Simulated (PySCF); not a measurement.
# 2,4-dimethylpentane (C7H16): runs on many settings

Aim: see how 2,4-dimethylpentane (C7H16) (`CC(C)CC(C)C`) answers to the choice of functional, basis, grid and SCF options, and what happens with inputs that are wrong on purpose.

Computed with PySCF 2.14.0, with density-fitted response routines of our own, on a single molecule, in the gas phase or a continuum. Atoms are numbered from 0 throughout.

### 1 The starting structure

23 atoms, charge 0, multiplicity 1; geometry from: GFN2-xTB.

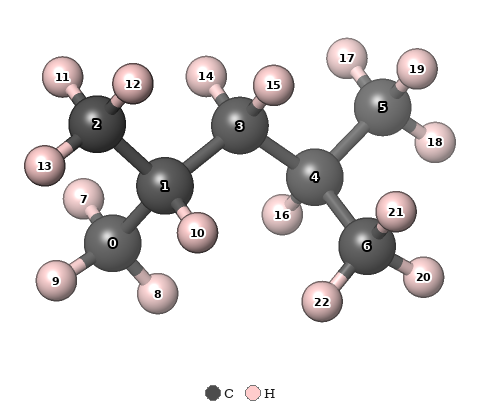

The starting geometry (carbon dark grey, hydrogen pink), atoms numbered.

### 2 NMR shieldings: PBE0/pcSseg-1

What the job is given:

```
{"job": {"kind": "nmr", "xc": "PBE0", "basis": "pcSseg-1"}, "charge": 0, "multiplicity": 1}
C      1.928724    -0.898421     0.030245
C      1.061424     0.081987    -0.755469
C      1.932511     1.209744    -1.308376
C     -0.057643     0.679844     0.105179
C     -1.041208    -0.323427     0.718859
C     -2.071345     0.427909     1.561718
C     -1.755364    -1.152015    -0.346139
H      2.333056    -0.418640     0.919210
H      1.360234    -1.772062     0.337231
H      2.760819    -1.238282    -0.582732
H      0.613852    -0.446850    -1.602966
H      2.407554     1.755155    -0.495100
H      1.336187     1.909677    -1.889512
H      2.712411     0.809992    -1.952758
H      0.401464     1.251688     0.916376
H     -0.625587     1.383728    -0.509348
H     -0.491805    -1.000457     1.380597
H     -1.583944     1.007846     2.342231
H     -2.761034    -0.268259     2.033952
H     -2.647607     1.108446     0.938046
H     -2.506369    -1.790054     0.115209
H     -2.252316    -0.501090    -1.062693
H     -1.058767    -1.789473    -0.883680
```

With the program's defaults for keys left out, this is: GIAO PBE0/pcSseg-1 NMR shielding, non-relativistic, gas phase.

Started as:

```sh
> OMP_NUM_THREADS=1 python probes_run.py task.json out
```

One launch serves the whole session: the jobs run in the order shown.

The program printed:

```text
coarse grid: 17528 points
cycle   1  E = -275.8932650041  dE =  4.232e-01  |g| = 4.953e-01  |ddm| = 3.894e+00
cycle   2  E = -275.8787124459  dE =  1.455e-02  |g| = 5.593e-01  |ddm| = 9.654e-01
cycle   3  E = -275.9618498909  dE = -8.314e-02  |g| = 3.276e-02  |ddm| = 5.333e-01
cycle   4  E = -275.9619995249  dE = -1.496e-04  |g| = 2.080e-02  |ddm| = 5.092e-02
cycle   5  E = -275.9621004264  dE = -1.009e-04  |g| = 3.018e-03  |ddm| = 1.930e-02
cycle   6  E = -275.9621024864  dE = -2.060e-06  |g| = 5.152e-04  |ddm| = 2.990e-03
final grid: 164408 points
cycle   7  E = -276.0077854732  dE = -7.287e-05  |g| = 1.080e-02  |ddm| = 4.115e-02
cycle   8  E = -276.0077760628  dE =  9.410e-06  |g| = 1.237e-02  |ddm| = 2.047e-02
cycle   9  E = -276.0078160565  dE = -3.999e-05  |g| = 5.804e-04  |ddm| = 1.127e-02
cycle  10  E = -276.0078161216  dE = -6.507e-08  |g| = 2.635e-04  |ddm| = 8.869e-04
cycle  11  E = -276.0078161377  dE = -1.612e-08  |g| = 3.781e-05  |ddm| = 2.148e-04
cycle  12  E = -276.0078161380  dE = -3.145e-10  |g| = 8.602e-06  |ddm| = 3.992e-05
converged SCF energy = -276.0078161380

GIAO shielding tensors (ppm)
atom      isotropic    diamagn.    paramagn.     s11        s22        s33       span
  0 C      165.051     248.871     -83.820    150.724    158.330    186.099     35.375
  1 C      158.180     245.926     -87.746    154.001    157.565    162.974      8.973
  2 C      159.881     246.916     -87.036    140.428    151.011    188.203     47.775
  3 C      135.298     250.968    -115.670    115.368    128.487    162.039     46.671
  4 C      158.198     245.931     -87.733    154.018    157.591    162.984      8.966
  5 C      159.890     246.915     -87.026    140.370    151.058    188.241     47.871
  6 C      165.012     248.894     -83.883    150.675    158.303    186.057     35.382
  7 H       31.363      31.854      -0.492     28.080     29.076     36.932      8.851
  8 H       30.393      32.252      -1.859     24.958     30.389     35.832     10.874
  9 H       30.777      30.662       0.115     26.434     28.164     37.734     11.301
 10 H       30.160      33.980      -3.820     25.944     30.172     34.364      8.421
 11 H       31.000      30.595       0.405     27.673     28.977     36.351      8.678
 12 H       30.658      30.384       0.274     26.046     28.573     37.356     11.310
 13 H       30.596      29.588       1.008     26.147     27.926     37.715     11.568
 14 H       30.734      35.165      -4.432     26.271     31.896     34.034      7.763
 15 H       30.739      35.169      -4.430     26.278     31.899     34.039      7.761
 16 H       30.161      33.980      -3.819     25.944     30.171     34.368      8.424
 17 H       30.659      30.384       0.275     26.049     28.567     37.362     11.314
 18 H       30.599      29.591       1.008     26.147     27.932     37.718     11.571
 19 H       31.005      30.606       0.400     27.675     28.988     36.353      8.678
 20 H       30.774      30.665       0.109     26.429     28.165     37.730     11.301
 21 H       31.358      31.857      -0.499     28.068     29.086     36.919      8.851
 22 H       30.393      32.259      -1.865     24.960     30.388     35.831     10.870
```

Run time: 31 s. Hardware: 1 thread of Arm Neoverse V1, shared host; peak memory 0.89 GiB.

The references, computed at this level on geometries of the same kind, shield at (ppm): 1H TMS 31.72, 13C TMS 186.9. Their shielding less the atom's gives the shift. The references are single molecules in the gas phase. Atoms listed in one row are averaged.

```
                          atoms                  environment  σ (ppm)  δ (ppm)  δ scaled to CDCl3
                             C3                      sp3 CH2    135.3     51.6               48.5
                         C1, C4                       sp3 CH    158.2     28.7               26.1
                 C0, C2, C5, C6                methyl carbon    162.5     24.5               22.0
                       H10, H16        hydrogen on an sp3 CH    30.16     1.56               1.57
                       H14, H15       hydrogen on an sp3 CH2    30.74     0.98               1.03
H7, H8, H9, H11, H12 and 7 more  hydrogen on a methyl carbon    30.80     0.92               0.97
```

The scaled column applies a straight-line fit of computed shieldings to shifts measured in CDCl3 (root-mean-square error 0.16 ppm for H, 1.9 ppm for C).

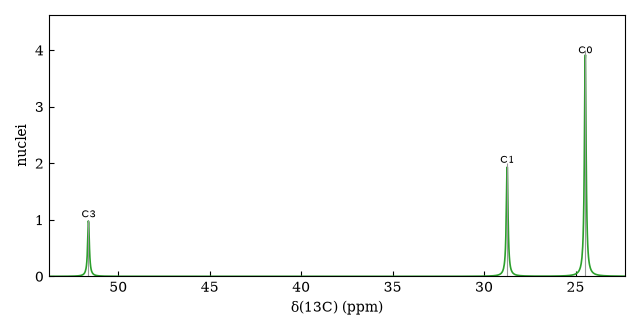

13C lines at the computed shifts, without couplings. Lines are broadened to a width of 0.11 ppm (Lorentzian).

The run also stored atomic charges by several schemes (e):

```
         atoms  Mulliken    IAO  Hirshfeld  ESP fit
C0, C2, C5, C6     -0.21  -0.42      -0.12    -0.58
        C1, C4     -0.39  -0.09      -0.02     0.55
            C3     -0.12  -0.25      -0.07    -0.49
```

IAO charges:

C0 -0.42; C1 -0.09; C2 -0.41; C3 -0.25; C4 -0.09; C5 -0.41; C6 -0.42; H7 0.13; H8 0.13; H9 0.14; H10 0.12; H11 0.13; H12 0.14; H13 0.14; H14 0.12; H15 0.12; H16 0.12; H17 0.14; H18 0.14; H19 0.13; H20 0.14; H21 0.13; H22 0.13

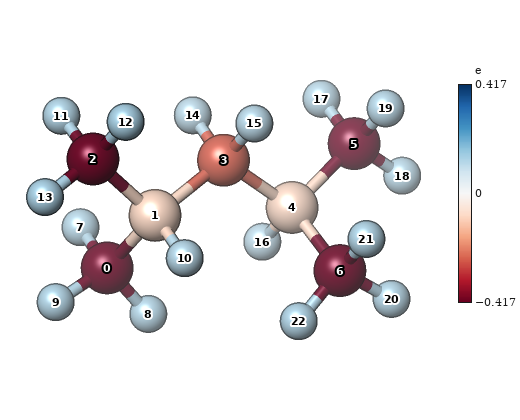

IAO charges, as colours on the atoms.

Mayer bond orders: C0–C1 1.02, C1–C2 1.05, C1–C3 1.00, C3–C4 1.01, C4–C5 1.05, C4–C6 1.02.

### 3 Ultraviolet spectrum: PBE0/def2-SVPD

Same as in step 2 but for these lines:

```diff
@@ -1,2 +1,2 @@
-{"job": {"kind": "nmr", "xc": "PBE0", "basis": "pcSseg-1"}, "charge": 0, "multiplicity": 1}
+{"job": {"kind": "uv", "xc": "PBE0", "basis": "def2-SVPD", "nstates": 6, "ntriplets": 2}, "charge": 0, "multiplicity": 1}
 C      1.928724    -0.898421     0.030245
```

Method: TDDFT PBE0/def2-SVPD, vertical, gas phase, core orbitals frozen in the response.

The program printed:

```text
coarse grid: 17528 points
cycle   1  E = -275.7547604813  dE =  3.535e-01  |g| = 4.744e-01  |ddm| = 8.205e+00
cycle   2  E = -275.7407077002  dE =  1.405e-02  |g| = 5.384e-01  |ddm| = 2.047e+00
cycle   3  E = -275.8195041884  dE = -7.880e-02  |g| = 3.435e-02  |ddm| = 1.010e+00
cycle   4  E = -275.8196757872  dE = -1.716e-04  |g| = 2.245e-02  |ddm| = 1.323e-01
cycle   5  E = -275.8197975108  dE = -1.217e-04  |g| = 3.044e-03  |ddm| = 4.644e-02
cycle   6  E = -275.8197997097  dE = -2.199e-06  |g| = 5.829e-04  |ddm| = 1.010e-02
final grid: 164408 points
cycle   7  E = -275.8645307656  dE = -8.938e-05  |g| = 1.030e-02  |ddm| = 3.035e-01
cycle   8  E = -275.8645224529  dE =  8.313e-06  |g| = 1.171e-02  |ddm| = 5.621e-02
cycle   9  E = -275.8645591375  dE = -3.668e-05  |g| = 6.230e-04  |ddm| = 2.402e-02
cycle  10  E = -275.8645592192  dE = -8.173e-08  |g| = 2.842e-04  |ddm| = 2.355e-03
cycle  11  E = -275.8645592385  dE = -1.924e-08  |g| = 4.831e-05  |ddm| = 7.470e-04
cycle  12  E = -275.8645592390  dE = -5.535e-10  |g| = 1.020e-05  |ddm| = 1.753e-04
converged SCF energy = -275.8645592390

Static polarisability (au): isotropic 86.580, principal 79.316 83.145 97.277

Singlet excitations
state   eV       nm        f      main configurations
  1   8.2003    151.2   0.04072   H->L 0.98
  2   8.3993    147.6   0.03362   H-1->L 0.97
  3   8.5597    144.8   0.02838   H-2->L 0.96
  4   8.7751    141.3   0.00080   H->L+1 0.78, H->L+2 0.13
  5   8.8795    139.6   0.00144   H->L+2 0.84, H->L+1 0.13
  6   8.9044    139.2   0.00477   H->L+3 0.93

Triplet excitations (Tamm-Dancoff, eV): 8.0738 8.1984
```

It took 58 s on 1 thread of Arm Neoverse V1, shared host; peak memory 1.1 GiB.

The orbitals next to the gap, with their largest atomic shares:

| orbital | eV | atoms |
| --- | --- | --- |
| HOMO−3 | -9.36 | C1 14 %, C4 14 %, C0 11 % |
| HOMO−2 | -8.90 | C3 15 %, C4 13 %, C1 13 % |
| HOMO−1 | -8.72 | C3 15 %, C4 14 %, C1 14 % |
| HOMO | -8.54 | C3 19 %, C1 15 %, C4 15 % |
| LUMO | 0.73 | C0 10 %, C6 10 %, C2 8 % |
| LUMO+1 | 1.27 | C5 14 %, C2 14 %, H18 8 % |
| LUMO+2 | 1.41 | H16 10 %, H10 10 %, H21 10 % |

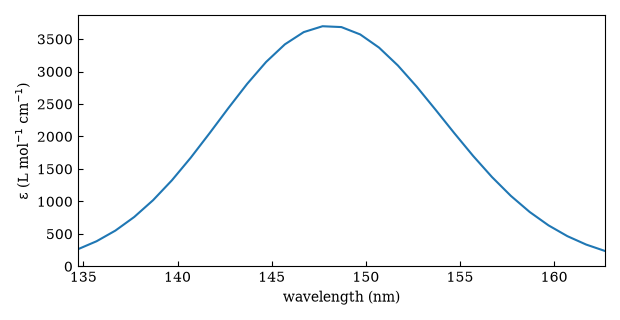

Absorption spectrum: each of the 6 states is a Gaussian band of 0.4 eV half-width at 1/e. Beyond the last state computed it falls off for lack of states.

Further results of this job:

```csv
property,computed
dipole moment (D),0.11
polarisability (Å³),12.83
HOMO–LUMO gap (eV),9.27
−ε(HOMO) (eV),8.54
```

[end of part 1 of 2]
